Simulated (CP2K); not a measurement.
# Inner-shell spectrum of fluorobenzene

Wanted: line positions and strengths at the C K edge of fluorobenzene.

Method: linear-response TDDFT with core-valence separation, all-electron GAPW, in CP2K 2026.2.

### 1. Set-up

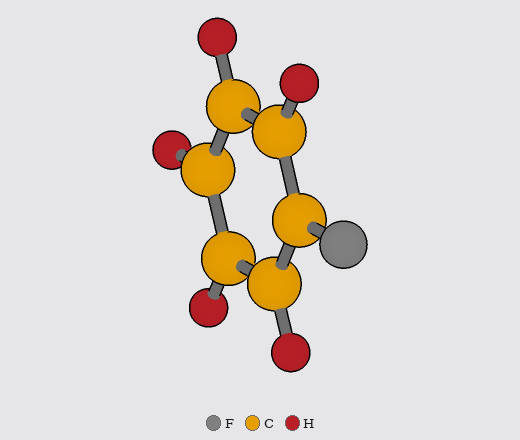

The starting structure, seen from a free direction (fluorine grey, carbon orange, hydrogen red).

Bond lengths: F1–C2 1.340 Å, C2–C3 1.391 Å, C3–C4 1.395 Å, C4–C5 1.397 Å, C5–C6 1.397 Å, C2–C7 1.391 Å, C6–C7 1.395 Å, C3–H8 1.085 Å, C4–H9 1.087 Å, C5–H10 1.088 Å, C6–H11 1.087 Å, C7–H12 1.085 Å. Angles: F1–C2–C3 119.5°, F1–C2–C7 119.5°, C3–C2–C7 121.0°, C2–C3–C4 119.5°, C2–C3–H8 119.7°, C4–C3–H8 120.8°, C3–C4–C5 119.9°, C3–C4–H9 120.0°, C5–C4–H9 120.1°, C4–C5–C6 120.2°, C4–C5–H10 119.9°, C6–C5–H10 119.9°, C5–C6–C7 119.9°, C5–C6–H11 120.1°.

### 2. Relaxing the start structure

The start structure is a rough guess, built from the bonding pattern.

File run.inp:

```
&GLOBAL
  PROJECT mol
  RUN_TYPE GEO_OPT
  PRINT_LEVEL LOW
  PREFERRED_DIAG_LIBRARY SCALAPACK
&END GLOBAL
&MOTION
  &GEO_OPT
    OPTIMIZER BFGS
    MAX_ITER 60
    MAX_FORCE 6.0E-4
    MAX_DR 6.0E-3
    RMS_DR 3.0E-3
  &END GEO_OPT
&END MOTION
&FORCE_EVAL
  &DFT
    BASIS_SET_FILE_NAME BASIS_MOLOPT_UZH
    POTENTIAL_FILE_NAME POTENTIAL_UZH
    CHARGE 0
    &MGRID
      CUTOFF 320
      REL_CUTOFF 40
    &END MGRID
    &SCF
      EPS_SCF 1.0E-6
      MAX_SCF 60
    &END SCF
    &XC
      &XC_FUNCTIONAL PBE
      &END XC_FUNCTIONAL
    &END XC
  &END DFT
  &SUBSYS
    &CELL
      ABC 12 12 12
      PERIODIC XYZ
    &END CELL
    &TOPOLOGY
      &CENTER_COORDINATES
      &END CENTER_COORDINATES
    &END TOPOLOGY
    &COORD
      F     2.491600    1.034100    0.122300
      C     1.255600    0.521100    0.061600
      C     0.159300    1.376700    0.046500
      C    -1.127600    0.842900   -0.016600
      C    -1.305300   -0.541700   -0.064100
      C    -0.198000   -1.393100   -0.048400
      C     1.088600   -0.858700    0.014700
      H     0.314700    2.449900    0.084000
      H    -1.990800    1.503400   -0.028900
      H    -2.308700   -0.958200   -0.113300
      H    -0.338800   -2.470200   -0.085400
      H     1.959300   -1.506100    0.027600
    &END COORD
    &KIND F
      BASIS_SET TZV2P-MOLOPT-PBE-GTH-q7
      POTENTIAL GTH-PBE-q7
    &END KIND
    &KIND C
      BASIS_SET TZV2P-MOLOPT-PBE-GTH-q4
      POTENTIAL GTH-PBE-q4
    &END KIND
    &KIND H
      BASIS_SET TZV2P-MOLOPT-PBE-GTH-q1
      POTENTIAL GTH-PBE-q1
    &END KIND
  &END SUBSYS
&END FORCE_EVAL
```

Command:

```
OMP_NUM_THREADS=4 cp2k.psmp -i run.inp -o run.out
```

Numbers of over 12 decimals in the logs are rounded to 6 here.

Log:

```text
 [... set-up and first SCF ...]
    15 DIIS/Diag.  0.61E-06    0.8     0.00000037       -61.3328410451 -1.97E-11
  *** SCF run converged in    15 steps ***
  Electronic density on regular grids:        -36.0000001337       -0.0000001337
  Core density on regular grids:               35.9999999976       -0.0000000024
  Total charge density on r-space grids:       -0.0000001361
  Total charge density g-space grids:          -0.0000001361
  Overlap energy of the core charge distribution:               3.14901e-06
[...]
Total charge density on r-space grids:        0.0000015433
  Total charge density g-space grids:           0.0000015433
  Overlap energy of the core charge distribution:               2.93867e-06
  Self energy of the core charge distribution:               -151.375095
  Core Hamiltonian energy:                                     45.525619
  Hartree energy:                                              61.363883
  Exchange-correlation energy:                                -16.848542
  Total energy:                                               -61.334133
 ENERGY| Total FORCE_EVAL ( QS ) energy [hartree]            -61.334133
```

The job ended after 8.1 min (4 threads of Arm Neoverse V1, shared host; peak memory 1.1 GiB; 21 min of CPU time).

The optimisation converged. Bond lengths (Å): F1–C2 1.370, C2–C3 1.391, C2–C7 1.392, C3–C4 1.399, C4–C5 1.399, C5–C6 1.398, C6–C7 1.399, C–H 1.089.

### 3. C K edge, PBEh(45%), aug-cc-pVDZ

One atom of each bonding pattern is excited: C2 (bonded to 2 C and F), C3 (bonded to 2 C and H), counted 2 times, C4 (bonded to 2 C and H), counted 2 times and C5 (bonded to 2 C and H).

File run.inp:

```
&GLOBAL
  PROJECT mol
  RUN_TYPE ENERGY
  PRINT_LEVEL LOW
  PREFERRED_DIAG_LIBRARY SCALAPACK
&END GLOBAL
&FORCE_EVAL
  &DFT
    BASIS_SET_FILE_NAME EMSL_BASIS_SETS
    POTENTIAL_FILE_NAME POTENTIAL
    AUTO_BASIS RI_XAS MEDIUM
    CHARGE 0
    &MGRID
      CUTOFF 300
      REL_CUTOFF 50
      NGRIDS 5
    &END MGRID
    &QS
      METHOD GAPW
    &END QS
    &POISSON
      PERIODIC NONE
      PSOLVER WAVELET
    &END POISSON
    &SCF
      SCF_GUESS ATOMIC
      EPS_SCF 1.0E-07
      MAX_SCF 60
    &END SCF
    &XC
      &XC_FUNCTIONAL
        &HYB_GGA_XC_PBEH
          _BETA 0.45
        &END HYB_GGA_XC_PBEH
      &END XC_FUNCTIONAL
      &HF
        FRACTION 0.45
        &MEMORY
          MAX_MEMORY 6000
        &END MEMORY
      &END HF
    &END XC
    &XAS_TDP
      &DONOR_STATES
        DEFINE_EXCITED BY_INDEX
        ATOM_LIST 2 3 4 5
        STATE_TYPES 1s 1s 1s 1s
        N_SEARCH 7
        LOCALIZE
      &END DONOR_STATES
      TAMM_DANCOFF T
      N_EXCITED 30
      GRID C 150 200
      &KERNEL
        RI_REGION 3
        &XC_FUNCTIONAL
          &HYB_GGA_XC_PBEH
            _BETA 0.45
          &END HYB_GGA_XC_PBEH
        &END XC_FUNCTIONAL
        &EXACT_EXCHANGE
          FRACTION 0.45
        &END EXACT_EXCHANGE
      &END KERNEL
    &END XAS_TDP
    &LOCALIZE
    &END LOCALIZE
  &END DFT
  &SUBSYS
    &CELL
      ABC 13 13 13
      PERIODIC NONE
    &END CELL
    &TOPOLOGY
      &CENTER_COORDINATES
      &END CENTER_COORDINATES
    &END TOPOLOGY
    &COORD
      F     2.483114    1.092671    0.128911
      C     1.230690    0.540119    0.062789
      C     0.128260    1.388549    0.041027
      C    -1.147284    0.818780   -0.026161
      C    -1.300735   -0.570862   -0.070467
      C    -0.173130   -1.397625   -0.043783
      C     1.111074   -0.846086    0.023581
      H     0.275864    2.466584    0.078313
      H    -2.023766    1.466307   -0.041437
      H    -2.297058   -1.007716   -0.125411
      H    -0.290104   -2.480899   -0.073963
      H     2.003075   -1.469823    0.046602
    &END COORD
    &KIND F
      BASIS_SET aug-cc-pVDZ
      POTENTIAL ALL
    &END KIND
    &KIND C
      BASIS_SET aug-cc-pVDZ
      POTENTIAL ALL
    &END KIND
    &KIND H
      BASIS_SET aug-cc-pVDZ
      POTENTIAL ALL
    &END KIND
  &END SUBSYS
&END FORCE_EVAL
```

Log:

```text
[banner, memory and clock lines left out]
 [... set-up lines ...]
 [... banner ...]
 TOTAL NUMBERS AND MAXIMUM NUMBERS
  Total number of            - Atomic kinds:                                   3
                             - Atoms:                                         12
                             - Shell sets:                                    81
                             - Shells:                                        88
                             - Primitive Cartesian functions:                154
                             - Cartesian basis functions:                    220
                             - Spherical basis functions:                    206
  Maximum angular momentum of the orbital basis functions:                     2
 SCF PARAMETERS         Density guess:                                    ATOMIC
                        max_scf:                                              60
                        max_scf_history:                                       0
                        max_diis:                                              4
                        eps_scf:                                        1.00E-07
                        eps_scf_history:                                0.00E+00
                        eps_diis:                                       1.00E-01
                        eps_eigval:                                     1.00E-05
                        level_shift [a.u.]:                             0.000000
                        Mixing method:                           DIRECT_P_MIXING
                        No outer SCF
 Extrapolation method: initial_guess
 Number of electrons:                                                         50
 Number of occupied orbitals:                                                 25
 Number of molecular orbitals:                                                25
 Number of orbital functions:                                                206
 Number of independent orbital functions:                                    206
 SCF WAVEFUNCTION OPTIMIZATION
  Step     Update method      Time    Convergence         Total energy    Change
     1 P_Mix/Diag. 0.40E+00   11.6     3.35345107      -333.2227987678 -3.33E+02
     2 P_Mix/Diag. 0.40E+00    2.3     1.94370005      -332.1611118770  1.06E+00
     3 P_Mix/Diag. 0.40E+00    2.3     1.14556361      -331.6754743063  4.86E-01
     4 P_Mix/Diag. 0.40E+00    2.3     0.68973370      -331.4417650178  2.34E-01
     5 P_Mix/Diag. 0.40E+00    2.3     0.43227494      -331.3229636337  1.19E-01
     6 P_Mix/Diag. 0.40E+00    2.3     0.28560218      -331.2596254946  6.33E-02
     7 P_Mix/Diag. 0.40E+00    2.3     0.18798398      -331.2245747270  3.51E-02
     8 P_Mix/Diag. 0.40E+00    2.3     0.12325818      -331.2046460406  1.99E-02
     9 P_Mix/Diag. 0.40E+00    2.3     0.08053781      -331.1931021804  1.15E-02
    10 DIIS/Diag.  0.85E-03    2.3     0.05970613      -331.1863319098  6.77E-03
    11 DIIS/Diag.  0.35E-04    2.3     0.00012210      -331.1764180036  9.91E-03
    12 DIIS/Diag.  0.17E-04    2.3     0.00013378      -331.1764180095 -5.80E-09
    13 DIIS/Diag.  0.12E-04    2.3     0.00003752      -331.1764180103 -8.50E-10
    14 DIIS/Diag.  0.12E-05    2.2     0.00000497      -331.1764180105 -2.32E-10
    15 DIIS/Diag.  0.59E-06    2.2     0.00000390      -331.1764180105 -8.41E-12
    16 DIIS/Diag.  0.52E-06    2.3     0.00000082      -331.1764180105 -9.09E-13
    17 DIIS/Diag.  0.13E-06    2.3     0.00000034      -331.1764180105 -2.27E-13
    18 DIIS/Diag.  0.29E-07    2.4     0.00000007      -331.1764180105 -2.27E-13
  *** SCF run converged in    18 steps ***
  Electronic density on regular grids:        -35.7449491052       14.2550508948
  Core density on regular grids:               50.0000000000       -0.0000000000
  Hard and soft densities (Lebedev):         -258.3208347379     -244.0657845256
  Total Rho_soft + Rho1_hard - Rho1_soft      -49.9999993175
  Total charge density (r-space):               0.0000006825
  Total Rho_soft + Rho0_soft (g-space):         0.0000005295
  Overlap energy of the core charge distribution:               1.17322e-05
  Self energy of the core charge distribution:               -286.292239
  Core Hamiltonian energy:                                    -46.486573
  Hartree energy:                                              94.159498
  Exchange-correlation energy:                                 -9.536352
  Hartree-Fock Exchange energy:                               -19.304238
  GAPW| Exc from hard and soft atomic rho1:                   -15.658755
  GAPW| local Eh = 1 center integrals:                        -48.057771
  Total energy:                                              -331.176418
  !===========================================================================!
  !                              XAS TDP                                      !
  !    Starting TDDFPT driven X-rays absorption spectroscopy calculations     !
  !===========================================================================!
  # Create and initialize the XAS_TDP environment
 LOCALIZE| The spread relative to a set of orbitals is computed
 LOCALIZE| Orbitals to be localized: Those with index between          1 and        7
 LOCALIZE| Spread defined by the Berry phase operator
 LOCALIZE| Optimal unitary transformation generated by Jacobi algorithm
  XAS_TDP| Reference calculation: Restricted Closed-Shell Kohn-Sham
  XAS_TDP| Tamm-Dancoff Approximation (TDA): On
  XAS_TDP| Transition Dipole Representation: VELOCITY
  XAS_TDP| EPS_PGF_XAS: 1.0E-05 (= EPS_PGF_ORB)
  XAS_TDP| EPS_FILTER: 1.0E-10
  XAS_TDP| Radial Grid(s) Info: Kind,  na,  nr
                                   C, 150, 200
  XAS_TDP| RI Region's Radius:  3.00 Ang
  XAS_TDP| XC Kernel Functional(s) used for the kernel:
 [... set-up lines ...]
  XAS_TDP| Exact Exchange Kernel: Yes
  EXACT_EXCHANGE| Scale: 0.450
  EXACT_EXCHANGE| Potential : Coulomb
  EXACT_EXCHANGE| EPS_SCREENING: 1.0E-08
  XAS_TDP| Overlap matrix occupation:  1.00
  # Localizing core orbitals for better identification
    Spread Functional     sum_in -w_i ln(|z_in|^2)    sum_in w_i(1-|z_in|^2)
                          sum_in w_i(1-|z_in|^2)/n
    Initial Spread (Berry) :                 3.8504021619        3.7475948714
                                             0.5353706959
    Localization by iterative Jacobi rotation
    Localization  for spin   1 converged in      3 iterations
    Spread Functional     sum_in -w_i ln(|z_in|^2)    sum_in w_i(1-|z_in|^2)
                          sum_in w_i(1-|z_in|^2)/n
    Total Spread (Berry) :                   0.6324255486        0.6317730939
                                             0.0902532991
  # Diagonalize localized MOs wrt the KS matrix in the subspace of each excited
    atom for better donor state identification.
  # Assign the relevant subset of the    7  lowest energy MOs to excited atoms
                    Associated    Associated        Distance to   MO spread (Ang^2)
  Spin  MO index    atom index     atom kind    MO center (Ang)   -w_i ln(|z_ij|^2)
     1         2             2             C          1.426E-04           2.755E-02
     1         4             4             C          8.276E-06           2.757E-02
     1         6             3             C          2.284E-05           2.757E-02
     1         7             5             C          3.883E-06           2.757E-02
  # Integrating the xc kernel on the atomic grids ...
      Excited atom, natoms in RI_REGION:
                 2                    9
                 3                    9
                 4                    9
                 5                    9
  # Computing the RI 3-center Coulomb integrals ...
  # Computing the RI 3-center Exchange integrals for batch    1(/   2) of 2 atoms of kind: C
  # Start of calculations for donor state of type 1s for atom   3 of kind C
    The following localized MO(s) have been associated with the donor state(s)
    based on the overlap with the components of a minimal STO basis:
                                             Spin   MO index     overlap(sum)
                                                1          6          0.97989
    The next best overlap for spin 1 is 0.00000 for MO with index    1
    Mulliken population analysis retricted to the associated MO(s) yields:
                                                  Spin  MO index     charge
                                                     1         6      0.978
    Calculations done:
    First singlet XAS excitation energy (eV):                281.551886
  # Start of calculations for donor state of type 1s for atom   4 of kind C
    The following localized MO(s) have been associated with the donor state(s)
    based on the overlap with the components of a minimal STO basis:
                                             Spin   MO index     overlap(sum)
                                                1          4          0.97879
    The next best overlap for spin 1 is 0.00000 for MO with index    1
    Mulliken population analysis retricted to the associated MO(s) yields:
                                                  Spin  MO index     charge
                                                     1         4      0.977
    Calculations done:
    First singlet XAS excitation energy (eV):                281.436724
  # Computing the RI 3-center Exchange integrals for batch    2(/   2) of 2 atoms of kind: C
  # Start of calculations for donor state of type 1s for atom   2 of kind C
    The following localized MO(s) have been associated with the donor state(s)
    based on the overlap with the components of a minimal STO basis:
                                             Spin   MO index     overlap(sum)
                                                1          2          0.98532
    The next best overlap for spin 1 is 0.00000 for MO with index    1
    Mulliken population analysis retricted to the associated MO(s) yields:
                                                  Spin  MO index     charge
                                                     1         2      0.985
    Calculations done:
    First singlet XAS excitation energy (eV):                283.592725
  # Start of calculations for donor state of type 1s for atom   5 of kind C
    The following localized MO(s) have been associated with the donor state(s)
    based on the overlap with the components of a minimal STO basis:
                                             Spin   MO index     overlap(sum)
                                                1          7          0.97727
    The next best overlap for spin 1 is 0.00000 for MO with index    1
    Mulliken population analysis retricted to the associated MO(s) yields:
                                                  Spin  MO index     charge
                                                     1         7      0.976
    Calculations done:
    First singlet XAS excitation energy (eV):                281.569702
  !===========================================================================!
  !     End of TDDFPT driven X-rays absorption spectroscopy calculations      !
  !===========================================================================!
 ENERGY| Total FORCE_EVAL ( QS ) energy [hartree]           -331.176418
```

Elapsed: 66 s, on 4 threads; peak memory 2.4 GiB; 3.3 min of CPU time.

206 basis functions. The leading line of an atom is its first one with 35 % of the strongest within 2.5 eV of its lowest line over the strength cut. The first lines with a strength over 0.0015, states within 0.01 eV together:

```tsv
atom	energy (eV)	states	strength, one atom
C2 (bonded to 2 C and F)	283.59	1	0.0607
	286.15	1	0.0466
	287.94	1	0.0021
	288.69	1	0.0019
	289.02	1	0.0047
	289.50	1	0.0037
	289.94	2	0.0042
C3 (bonded to 2 C and H), 2 alike	281.55	1	0.0494
	284.52	1	0.0113
	285.44	1	0.0029
	286.26	1	0.0035
	287.30	1	0.0031
	287.44	2	0.0051
	287.84	1	0.0070
C4 (bonded to 2 C and H), 2 alike	281.44	1	0.0535
	284.46	1	0.0111
	286.25	1	0.0041
	286.63	1	0.0017
	287.28	1	0.0071
	287.40	1	0.0024
	288.17	1	0.0051
C5 (bonded to 2 C and H)	281.57	1	0.0520
	284.26	1	0.0107
	285.47	1	0.0028
	286.07	1	0.0028
	286.30	1	0.0032
	287.12	1	0.0051
	287.20	1	0.0044
```

On this uncorrected scale the thresholds (GW2X ionisation energy less its shift, from the run below) lie at C2 288.5, C3 286.4, C4 286.5 and C5 286.3 eV; lines above them are discretised continuum.

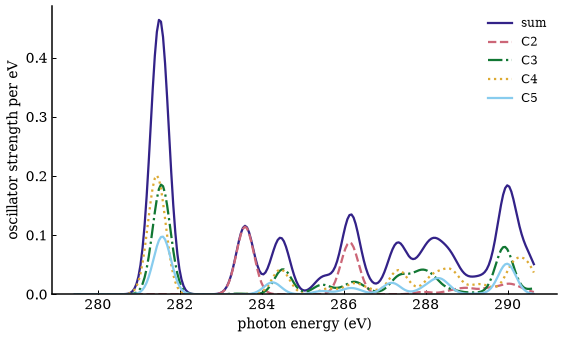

The C K spectrum of all atoms, Gaussian full width 0.5 eV.

(Continued in part 2 of 3.)

[Banner, clock and machine lines of the logs are left out without a mark of their own.]

[Logs are printed without paths, hosts, clocks, repeated set-up lines and the standing remarks that a program may print on its own settings, such as how far it seeks lower states.]

[Hosts, paths, dates, database ids (printed as entryN), source tags and the programs' standing remarks are cut or masked in the printed files.]
